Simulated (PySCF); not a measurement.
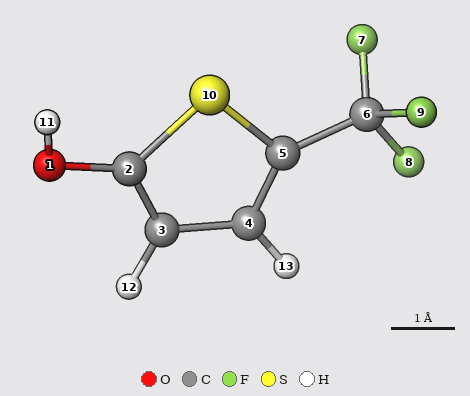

Figure 1. The structure as given in the input (ball-and-stick view, seen at a tilt; atoms are numbered from 1 in the order of the input). Bond lengths as drawn: C–C 1.37 to 1.50 Å, C–F 1.29 to 1.34 Å, C–H 1.08 to 1.12 Å, C–O 1.39 Å, C–S 1.74 to 1.77 Å and H–O 0.94 Å.

NMR shielding calculation of C5H3F3OS

The run: NMR shielding calculation of C5H3F3OS, SMILES Oc1ccc(C(F)(F)F)s1. Method and program: GIAO PBE0/pcSseg-1 NMR shielding, non-relativistic, gas phase (PySCF 2.14.0).

The geometry comes from this level: GFN2-xTB, MD frame at 250 fs, 400 K. It belongs to a series of runs on one base structure; here: MD frame at 250 fs, 400 K. Figures and captions count atoms from 1; the log counts them from 0 in places.

Input:
```
{"job": {"kind": "nmr", "xc": "PBE0", "basis": "pcSseg-1", "pop": false}, "charge": 0, "multiplicity": 1}
O      2.842900     0.128600     1.432400
C      1.527900    -0.041700     1.015100
C      0.932900    -1.187700     0.564900
C     -0.419800    -1.098900     0.092800
C     -0.855700     0.199400     0.186300
C     -2.255300     0.717000     0.008400
F     -2.739100     1.263800     1.070600
F     -3.048200    -0.272000    -0.360000
F     -2.457500     1.570900    -1.005000
S      0.331600     1.254300     0.902200
H      3.025600     1.040800     1.532600
H      1.387400    -2.214700     0.501400
H     -1.037700    -1.863500    -0.348800
```

The first line tells a small driver script what to run in PySCF; the rest is the geometry in Å.

Hardware: 1 CPU thread, shared host.

Run as:
```bash
OMP_NUM_THREADS=1 python <driver script> task.json out
```

What the program printed:
```
coarse grid: 13264 points
cycle   1  E = -964.1917983973  dE =  2.048e+00  |g| = 1.028e+00  |ddm| = 3.778e+00
cycle   2  E = -963.9839083658  dE =  2.079e-01  |g| = 1.527e+00  |ddm| = 1.556e+00
cycle   3  E = -964.3691331827  dE = -3.852e-01  |g| = 1.329e-01  |ddm| = 1.083e+00
cycle   4  E = -964.3720365888  dE = -2.903e-03  |g| = 8.211e-02  |ddm| = 2.082e-01
cycle   5  E = -964.3736299278  dE = -1.593e-03  |g| = 2.066e-02  |ddm| = 8.417e-02
cycle   6  E = -964.3737225189  dE = -9.259e-05  |g| = 7.409e-03  |ddm| = 2.483e-02
cycle   7  E = -964.3737348631  dE = -1.234e-05  |g| = 1.827e-03  |ddm| = 7.597e-03
cycle   8  E = -964.3737355680  dE = -7.049e-07  |g| = 5.256e-04  |ddm| = 2.130e-03
final grid: 129928 points
cycle   9  E = -964.4630119495  dE = -3.014e-05  |g| = 1.098e-02  |ddm| = 3.204e-02
cycle  10  E = -964.4629702510  dE =  4.170e-05  |g| = 1.744e-02  |ddm| = 2.555e-02
cycle  11  E = -964.4630380090  dE = -6.776e-05  |g| = 1.325e-03  |ddm| = 1.731e-02
cycle  12  E = -964.4630384076  dE = -3.986e-07  |g| = 4.019e-04  |ddm| = 1.557e-03
cycle  13  E = -964.4630384424  dE = -3.478e-08  |g| = 1.166e-04  |ddm| = 4.352e-04
cycle  14  E = -964.4630384448  dE = -2.405e-09  |g| = 6.198e-05  |ddm| = 1.627e-04
cycle  15  E = -964.4630384457  dE = -8.963e-10  |g| = 1.354e-05  |ddm| = 6.341e-05
```

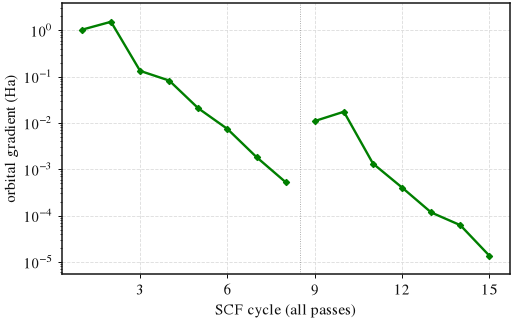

Figure 2. Convergence of the self-consistent field: orbital gradient against the SCF cycle. The dotted line marks the change from a coarse to the final integration grid. The first 8 cycles use a coarse grid, the final grid takes over at cycle 9, and the field converges after 15 cycles in all.

```
converged SCF energy = -964.4630384457

GIAO shielding tensors (ppm)
atom      isotropic    diamagn.    paramagn.     s11        s22        s33       span
  0 O      223.968     383.036    -159.068    144.691    253.901    273.312    128.621
  1 C       13.450     261.596    -248.146    -57.413     17.487     80.277    137.691
  2 C       72.872     252.542    -179.670     20.039     52.465    146.111    126.072
  3 C       48.273     250.778    -202.505    -39.194     34.985    149.028    188.222
  4 C       52.951     266.884    -213.933    -22.734     67.962    113.626    136.360
  5 C       62.851     235.773    -172.923     57.800     62.251     68.501     10.701
  6 F      252.014     469.998    -217.984    194.012    244.911    317.121    123.109
  7 F      262.050     472.600    -210.549    181.905    254.936    349.310    167.405
  8 F      240.112     472.077    -231.965    154.837    222.335    343.164    188.327
  9 S      276.666    1057.316    -780.650    168.086    310.309    351.603    183.517
 10 H       27.848      32.191      -4.343     19.190     26.835     37.520     18.329
 11 H       24.502      28.144      -3.642     20.163     24.843     28.501      8.338
 12 H       23.794      31.424      -7.630     20.737     22.681     27.964      7.228
```

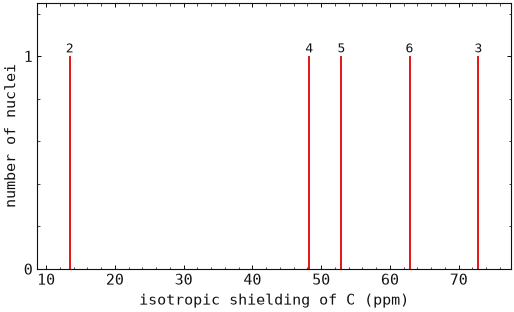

Figure 3. Isotropic shieldings of the carbon nuclei in this fixed geometry, labelled by atom number; shielding grows to the right, so chemical shift grows to the left. The least shielded is C2 (13.5 ppm), the most shielded C3 (72.9 ppm).

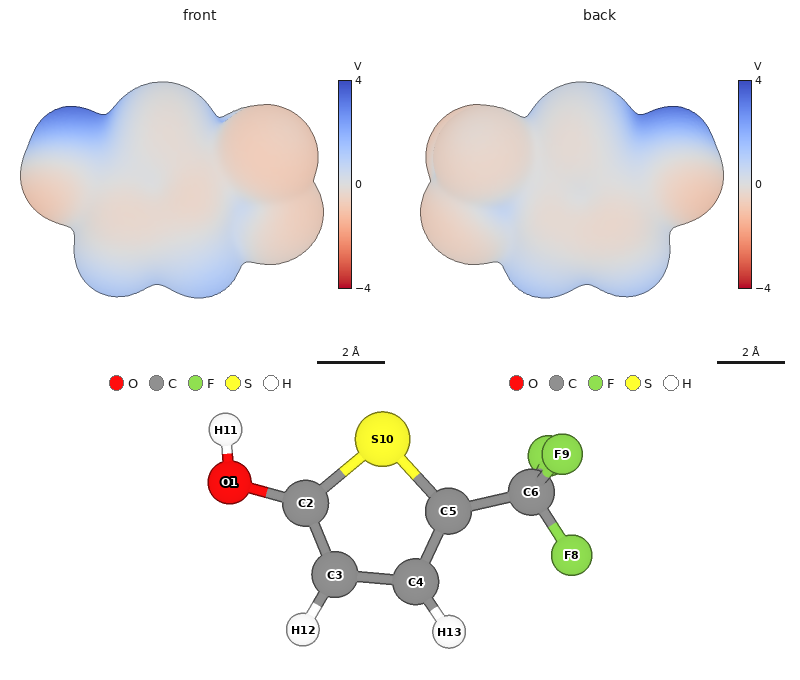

Figure 4. The electrostatic potential painted on the density surface at 0.002 e/bohr³, seen face on and from behind; red is negative and blue positive. The bare structure is drawn below in the same view. A positive charge is drawn to the negative regions and a negative charge to the positive ones. Its dipole moment is 2.43 D.

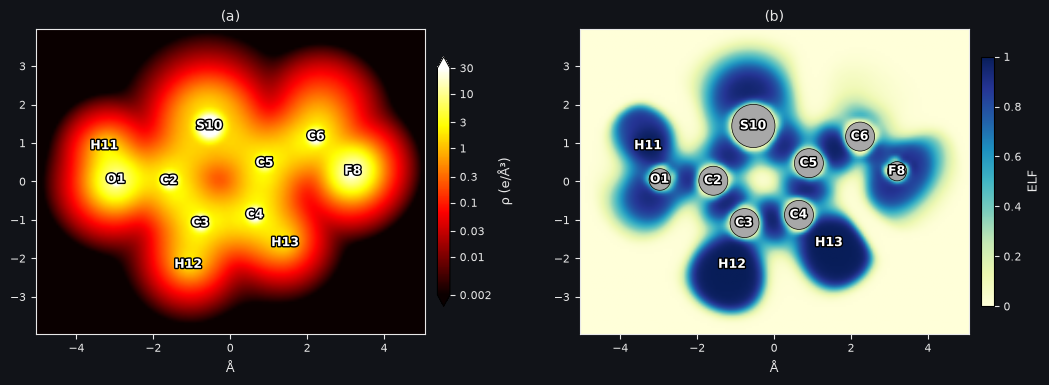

Figure 5. (a) total electron density; (b) electron localisation function on the plane of atoms O1, C2 and C3. Grey discs, where drawn, cover atomic cores. Atoms in the plane: O, C, F, S and H. C–O (1.39 Å): ρ is about 2.2 e/Å³ halfway, with its minimum of 1.9 e/Å³ about 0.5 Å from C; the ELF peaks at about 0.90 between the atoms, which marks a polar covalent bond.

Summary:

| quantity | value |
| --- | --- |
| outcome | converged |
| total energy | −964.463038 hartree |
| HOMO | −7.04 eV |
| LUMO | −1.13 eV |
| dipole moment | 2.43 D |
| isotropic shielding, O | 224.0 ppm |
| isotropic shielding, C | 13.5 to 72.9 ppm |
| isotropic shielding, F | 240.1 to 262.1 ppm |
| isotropic shielding, S | 276.7 ppm |
| isotropic shielding, H | 23.8 to 27.8 ppm |
| wall time | 94 s |
| peak memory | 1 GiB |

Hardware used: one thread of Intel Xeon at 2.5 GHz. The machine was shared with other jobs.
